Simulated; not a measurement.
# From HSE06 to G0W0: Ge5H (hydrogen-terminated (111) film, 10 layers), part 2 of 2

Wanted: the fundamental gap of Ge5H (hydrogen-terminated (111) film, 10 layers) with a many-body correction, and what it costs.

HSE06, then G0W0 on it, plane waves, PAW. Known limits of the many-body steps: not at the basis limit; coarse mesh for a sheet; no spin-orbit coupling.

So far. Step 2 (HSE06 levels on the mesh and at the corners of the zone): The gap is direct, at Γ.

In doubt: masses and optical values from hybrid runs of this build are listed as unsure, which bears on the screening that GW takes from such a start.

## 3. The quasiparticle correction

G0W0 replaces the xc potential by the self-energy, built once from these orbitals. Only a window of levels is corrected, while the sums run over the empty bands that the input names. This step takes PAW set soft_1 files.

This step: G0W0 on HSE06, plane waves, PAW; PAW set soft_1.

File input.yaml:

```yaml
crystal:
  lattice:
    - [4.000810168, 0.0, 0.0]
    - [-2.000405084, 3.4648032412, 0.0]
    - [0.0, 0.0, 57.0]
  atoms:
    - { symbol: Ge, position: [0.3333333333, 0.6666666667, 0.3788484004] }
    - { symbol: Ge, position: [0.0, 0.0, 0.3925667021] }
    - { symbol: Ge, position: [0.0, 0.0, 0.4354536141] }
    - { symbol: Ge, position: [0.6666666667, 0.3333333333, 0.4498048235] }
    - { symbol: Ge, position: [0.6666666667, 0.3333333333, 0.4928244269] }
    - { symbol: Ge, position: [0.3333333333, 0.6666666667, 0.5071755731] }
    - { symbol: Ge, position: [0.3333333333, 0.6666666667, 0.5501951765] }
    - { symbol: Ge, position: [0.0, 0.0, 0.5645463859] }
    - { symbol: Ge, position: [0.0, 0.0, 0.6074332979] }
    - { symbol: Ge, position: [0.6666666667, 0.3333333333, 0.6211515996] }
    - { symbol: H, position: [0.3333333333, 0.6666666667, 0.3516051831] }
    - { symbol: H, position: [0.6666666667, 0.3333333333, 0.6483948169] }
  periodic: [true, true, false]
kpoints:
  mp_grid: { grid: [6, 6, 1] }
hamiltonian:
  xc: hse06
  pseudopotentials: { kind: paw, paw: { folder: soft_1 } }
scf:
  occupations: { method: fixed }
gw:
  n_empty_bands: 541
  ecut_chi: 45
  qp_bands: [v4, c4]
  qp_kpoints: band_edges
  screening: { model: contour_deformation }
```

Started as:

```
$ dft run input.yaml --threads 3 --pin off --max-ram 92160MiB --backend cuda --events-out ev --progress --plain --runs-dir out --devices 1 --max-vram 13GiB
```

Numbers of over 12 decimals in the logs are rounded to 6 here.

What it wrote:

```text
GPUs: using 1 of 1 available (devices: 1).
[...]
GPU FFT provider: cuFFT
GPU libraries: cuBLAS 13.8.2, cuFFT 12.4.0, cuSOLVER 12.3.4
Crystal: 12 atoms, lattice volume = 790.135 Å³
Basis set: ecut = 420 eV, 15563 PW (Γ)
Bands: 86, of which v1, the nominal top of the filled ones, is band 71 counted from 1 (70 counted from 0)
Symmetry: 12 space group operations
[...]
k-points: 7 of 36
[...]
GPU buffer pool allocated for 279936 grid points (all kernels)
[...]
SCF iter   9: F=-42980.939714 eV  HF=-42980.939718 eV  |F-HF|=3.98e-6  |Δ(HF+E_count)|=   9.82e-6  Δρ=1.06e-5  dr2=3.50e-6  ethr=7.74e-8  ⟨swp⟩=4.1  Hψ=1494  notcnv=0
SCF 1 stopped early in 9 iterations: F = -42980.939714 eV  dr2 = 3.50e-6
[...]
GPU FFT provider: cuFFT
GPU libraries: cuBLAS 13.8.2, cuFFT 12.4.0, cuSOLVER 12.3.4
[...]
GPU buffer pool allocated for 279936 grid points (all kernels)
[...]
Frozen-core exchange: fock
SCF iter   1: F=—  HF=-42989.994934 eV  |F-HF|=—  |Δ(HF+E_count)|=         —  Δρ=4.98e-3  dr2=6.48e-2  ethr=2.46e-8  ⟨swp⟩=14.9  Hψ=4421  notcnv=0
[...]
SCF iter   8: F=-42989.954376 eV  HF=-42989.954397 eV  |F-HF|=2.05e-5  |Δ(HF+E_count)|=   8.67e-6  Δρ=9.49e-6  dr2=2.24e-5  ethr=1.04e-8  ⟨swp⟩=3.7  Hψ=1484  notcnv=0
SCF 2 stopped early in 8 iterations: F = -42989.954376 eV  dr2 = 2.24e-5
hybrid outer 1: dexx = +5.405e-2 eV, tail = 3.71e-4 eV
GPU FFT provider: cuFFT
GPU libraries: cuBLAS 13.8.2, cuFFT 12.4.0, cuSOLVER 12.3.4
GPU buffer pool allocated for 279936 grid points (all kernels)
[...]
Frozen-core exchange: fock
SCF iter   1: F=—  HF=-42989.956139 eV  |F-HF|=—  |Δ(HF+E_count)|=         —  Δρ=4.93e-5  dr2=9.81e-6  ethr=1.31e-6  ⟨swp⟩=3.6  Hψ=1407  notcnv=0
[...]
SCF iter   5: F=-42989.956148 eV  HF=-42989.956148 eV  |F-HF|=5.59e-9  |Δ(HF+E_count)|=   1.16e-8  Δρ=3.96e-7  dr2=1.60e-8  ethr=4.48e-11  ⟨swp⟩=3.6  Hψ=1441  notcnv=0
SCF 3 converged in 5 iterations: F = -42989.956148 eV  dr2 = 1.60e-8
[...]
NSCF: frozen V_eff on 7 k-points
Exchange-term sweep: 0 of 7 (spin, k) points
Exchange-term sweep: 1 of 7 (spin, k) points, by pair densities for want of memory
Exchange-term sweep: 2 of 7 (spin, k) points, by pair densities for want of memory
Exchange-term sweep: 3 of 7 (spin, k) points, by pair densities for want of memory
Exchange-term sweep: 4 of 7 (spin, k) points, by pair densities for want of memory
Exchange-term sweep: 5 of 7 (spin, k) points, by pair densities for want of memory
Exchange-term sweep: 6 of 7 (spin, k) points, by pair densities for want of memory
Exchange-term sweep: 7 of 7 (spin, k) points, by pair densities for want of memory
G₀W₀ screening: q 1/7
[... further progress lines ...]
[...]
Free energy (F): -42989.956149 eV
Frozen-core exchange: fock
[...]
Internal energy: -42989.956149 eV  (E = F + TS)
E sigma→0 (E₀):  -42989.956149 eV
Fermi energy:    -4.626159 eV
[...]
--- Band table (eV; the first three rows and the last of 7) ---
  k-point 0: bands = [... 67 lower, -4.9752, -4.9752, -4.6262, -4.6262, -3.6253, -3.4563, -3.2396, -3.1121, ... 3 higher]
  k-point 1: bands = [... 67 lower, -5.9449, -5.5243, -5.4799, -5.0969, -2.4311, -2.2277, -2.1982, -2.0706, ... 3 higher]
  k-point 2: bands = [... 67 lower, -6.7520, -6.2606, -6.2092, -5.8583, -3.0953, -2.9739, -2.7425, -2.3750, ... 3 higher]
  k-point 6: bands = [... 67 lower, -7.4849, -7.2556, -7.2556, -7.1663, -2.0190, -2.0190, -1.9547, -0.8847, ... 3 higher]
  the weakly bound empty levels are not read free of the cell's end (exact_exchange)
  guard bands above this table: 8 of the run's 86 bands. The solve was not asked for them (output.publish_guard_bands: true or output.eigenvalues: true publishes all)
--- G₀W₀: contour deformation, 7 samples at zero and on the imaginary axis and 2 off it, 36 q-points, 541 empty bands' worth ---
  eigenvalues of the whole cell's RPA ε∞ on this k-mesh (on a slab, of 1 + 4πα/V) = 1.2704, 5.7751, 5.7751; static W/v taken at q = 0 is 0.320283
  bands read: the sum over 612 bands ends inside a degenerate multiplet in 1 slot, whose members it reads at an even weight; the widest, k=6: bands 612 to 613 (counted from 1) at 1/2 each
  gw.qp_kpoints: band_edges: 5 of 7 stored k-points solved, in 1 pass; an edge of the gap read off the rows below is read off those points alone
    valence top: of the k-points left out ik 4 came nearest to being solved in a further pass, in band 71 (counted from 1, as in the quasiparticle table): it holds the edge there only if its correction is more favourable than any solved in that band by at least 1.031 eV; those differ by 0.052 eV
    conduction bottom: of the k-points left out ik 5 came nearest to being solved in a further pass, in band 72 (counted from 1, as in the quasiparticle table): it holds the edge there only if its correction is more favourable than any solved in that band by at least 0.883 eV; those differ by 0.291 eV
    ik  band        ε_KS         Σx   Σc(E_QP)       V_xc       Z   E_QP_lin       E_QP  E_QP is
     0    68     -4.9752   -15.2795     1.1069   -14.3132  0.7747    -4.8350    -4.8346  root
     0    69     -4.9752   -15.2795     1.1069   -14.3132  0.7747    -4.8350    -4.8346  root
     0    70     -4.6262   -15.3402     1.0168   -14.4962  0.7792    -4.4539    -4.4534  root
     0    71     -4.6262   -15.3402     1.0168   -14.4962  0.7792    -4.4539    -4.4534  root
     0    72     -3.6253    -9.8450    -3.0477   -13.3411  0.7820    -3.1723    -3.1769  root
     0    73     -3.4563    -9.8138    -3.0452   -13.3298  0.7798    -2.9802    -2.9855  root
     0    74     -3.2396   -10.8889    -2.9932   -14.4884  0.7802    -2.6239    -2.6334  root
     0    75     -3.1121   -10.6689    -3.0687   -14.2852  0.7795    -2.5572    -2.5646  root
     1    68     -5.9449   -15.0974     1.3711   -13.8406  0.7657    -5.8309    -5.8306  root
     1    69     -5.5243   -14.8972     1.1550   -13.9200  0.7743    -5.3471    -5.3465  root
     1    70     -5.4799   -15.1535     1.2297   -14.0537  0.7709    -5.3503    -5.3500  root
     1    71     -5.0969   -15.2267     1.1251   -14.2659  0.7760    -4.9331    -4.9326  root
     1    72     -2.4311    -9.7078    -3.1727   -13.3384  0.7787    -1.9682    -1.9733  root
     1    73     -2.2277    -7.8523    -3.3116   -11.3942  0.7771    -1.9962    -1.9974  root
     1    74     -2.1982    -8.5613    -3.3615   -12.2212  0.7763    -1.8980    -1.8999  root
     1    75     -2.0706    -8.5475    -3.3166   -12.2212  0.7730    -1.7103    -1.7135  root
     2    68     -6.7520   -15.0604     1.6414   -13.5246  0.7579    -6.6466    -6.6463  root
     2    69     -6.2606   -15.1065     1.4868   -13.7388  0.7642    -6.1418    -6.1414  root
     2    70     -6.2092   -14.9426     1.3786   -13.7263  0.7693    -6.0473    -6.0469  root
     2    71     -5.8583   -15.1679     1.3707   -13.9510  0.7706    -5.7050    -5.7043  root
     2    72     -3.0953    -7.5091    -3.2028   -10.8786  0.7831    -2.9280    -2.9285  root
     2    73     -2.9739    -9.2605    -3.0991   -12.7361  0.7812    -2.5942    -2.5974  root
     2    74     -2.7425    -7.5363    -3.3107   -11.0407  0.7799    -2.5480    -2.5489  root
     2    75     -2.3750    -7.8324    -3.2938   -11.3845  0.7767    -2.1147    -2.1166  root
     3    68     -7.0703   -15.0721     1.7530   -13.4262  0.7544    -6.9636    -6.9632  root
     3    69     -6.5746   -15.1149     1.5961   -13.6379  0.7607    -6.4558    -6.4555  root
     3    70     -6.5232   -15.0055     1.5095   -13.6573  0.7652    -6.3625    -6.3619  root
     3    71     -6.1693   -15.1721     1.4782   -13.8475  0.7681    -6.0161    -6.0158  root
     3    72     -3.2020    -9.1767    -3.0707   -12.6024  0.7820    -2.8442    -2.8470  root
     3    73     -3.1384    -7.6266    -3.2652   -11.0670  0.7831    -2.9625    -2.9632  root
     3    74     -2.9210    -7.3819    -3.2835   -10.8391  0.7806    -2.7467    -2.7474  root
     3    75     -2.7247    -6.9898    -3.3382   -10.4538  0.7830    -2.5985    -2.5988  root
     6    68     -7.4849   -14.7197     1.8106   -12.9965  0.7507    -7.3978    -7.3976  root
     6    69     -7.2556   -14.8093     1.7433   -13.2055  0.7560    -7.1164    -7.1161  root
     6    70     -7.2556   -14.8093     1.7433   -13.2055  0.7560    -7.1164    -7.1161  root
     6    71     -7.1663   -14.8841     1.7377   -13.2677  0.7559    -7.0455    -7.0451  root
     6    72     -2.0190    -7.3932    -3.4568   -11.0270  0.7795    -1.8413    -1.8420  root
     6    73     -2.0190    -7.3932    -3.4568   -11.0270  0.7795    -1.8413    -1.8420  root
     6    74     -1.9547    -7.4150    -3.4636   -11.0687  0.7790    -1.7640    -1.7647  root
     6    75     -0.8847    -7.6467    -3.6700   -11.6187  0.7649    -0.5795    -0.5827  root
```

Wall time 5.1 min (1 × NVIDIA H100 80GB HBM3 (shared by 6 runs) with 3 threads of AMD EPYC 7R13 (Zen 3), shared host); peak memory 4.4 GiB; 6.6 min of CPU time.

This step gave:

```yaml
bands_summed: 612
plane_waves_in_the_screening_matrix: 531
q_points_in_the_mesh: 36
g0w0_gap_on_the_mesh: 1.276 eV
k_of_the_valence_top: 0, 0, 0
k_of_the_conduction_bottom: 0, 0, 0
starting_gap_on_the_mesh: 1.001 eV
z_at_the_valence_top: 0.7792
z_at_the_conduction_bottom: 0.7820
least_direct_g0w0_gap_on_the_computed_points: 1.276 eV
```

The gap on the mesh goes from 1.00 eV to 1.28 eV, a correction of +0.28 eV. Between the two edge states, bare exchange in place of the xc potential would open the gap by 4.34 eV, and correlation takes back 4.06 eV.

Limits: finite bands, cutoff and mesh; coarse mesh for a sheet; no spin-orbit coupling. v1 is the top filled band, c1 the lowest empty one. The levels before and after the correction (eV, zero at the valence-band top of each column):

```csv
,conduction bottom,valence top
HSE06,1.00,0.00
G0W0,1.28,0.00
```

```csv
,level,occupation,energy (eV)
HSE06,Γ v4-v3,2,-0.349
HSE06,Γ v2-v1,2,0.000
HSE06,Γ c1,0,1.001
HSE06,Γ c2,0,1.170
HSE06,Γ c3,0,1.387
HSE06,Γ c4,0,1.514
G0W0,Γ v4-v3,2,-0.381
G0W0,Γ v2-v1,2,0.000
G0W0,Γ c1,0,1.276
G0W0,Γ c2,0,1.468
G0W0,Γ c3,0,1.820
G0W0,Γ c4,0,1.889
```

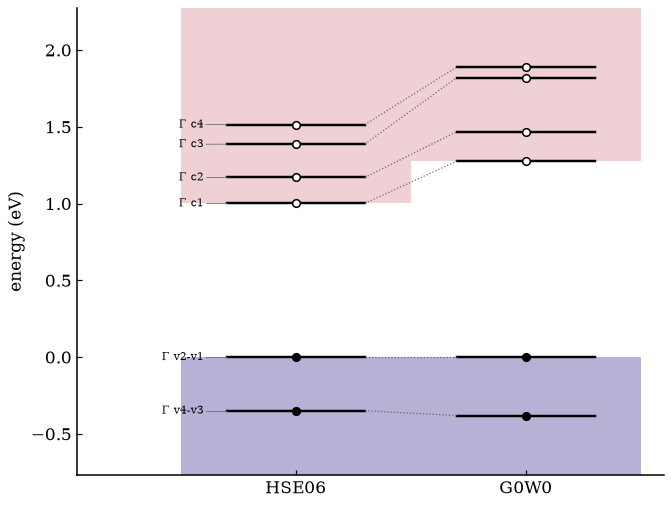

Levels before and after the correction. Shaded: valence and conduction bands. Filled marks are occupied levels, open marks empty ones.

How the two edges are built up, in eV (the quasiparticle level is the starting level plus Σx plus Σc less Vxc):

```csv
run,edge,start,Σx,Σc,Vxc,Z,QP
G0W0,valence top,-4.63,-15.34,1.02,-14.50,0.78,-4.45
G0W0,conduction bottom,-3.63,-9.85,-3.05,-13.34,0.78,-3.18
```

For a hybrid start, Vxc holds its share of exact exchange.

## 4. Results

- HSE06 gap: 1.00 eV, direct
- G0W0 gap on the mesh: 1.28 eV, from k = Γ to k = Γ
- GW settings: 6×6×1 mesh, 541 empty bands, screening to 45 eV, PAW set soft_1 files
- known limits: not at the basis limit; coarse mesh for a sheet; no spin-orbit coupling

The correction moves the gap on the mesh from 1.00 eV to 1.28 eV (+0.28 eV): the valence edge shifts by +0.17 eV and the conduction edge by +0.45 eV on the run's own scale; in a sheet such absolute shifts are far from their band limit. Z is 0.78 and 0.78 at the edges, as usual for well-defined quasiparticles. The GW step took 5.1 min, about 2.5 times the 2 min of the HSE06 step. Bands and cutoff are finite, so the gap is not at the basis limit. The miss can reach some tenths of an eV and take either sign; the mesh is an error of its own. In a film the band edges may be surface states, so its gap need not approach the bulk's. At these cutoffs the gaps of films stand short of the band limit, often by tenths of an eV, while the trend with thickness is less touched. The mesh in the plane is coarse for a sheet; gap and any exciton binding can still move on denser ones. The many-body steps are scalar-relativistic: spin-orbit coupling is not in them.

[Paths, hosts, dates, memory and timing lines, banners, echoed tables and standing remarks are left out of the program output.]

[Logs are printed without paths, hosts, clocks, repeated set-up lines and the standing remarks that a program may print on its own settings, such as how far it seeks lower states.]

[Runs of the session that timed out or met a known fault of the program may be left out.]

[Cells called generated may have been cut or substituted from an entry of the Crystallography Open Database or the Materials Project.]

[Hosts, paths, dates, database ids (printed as entryN), source tags and the programs' standing remarks are cut or masked in the printed files.]
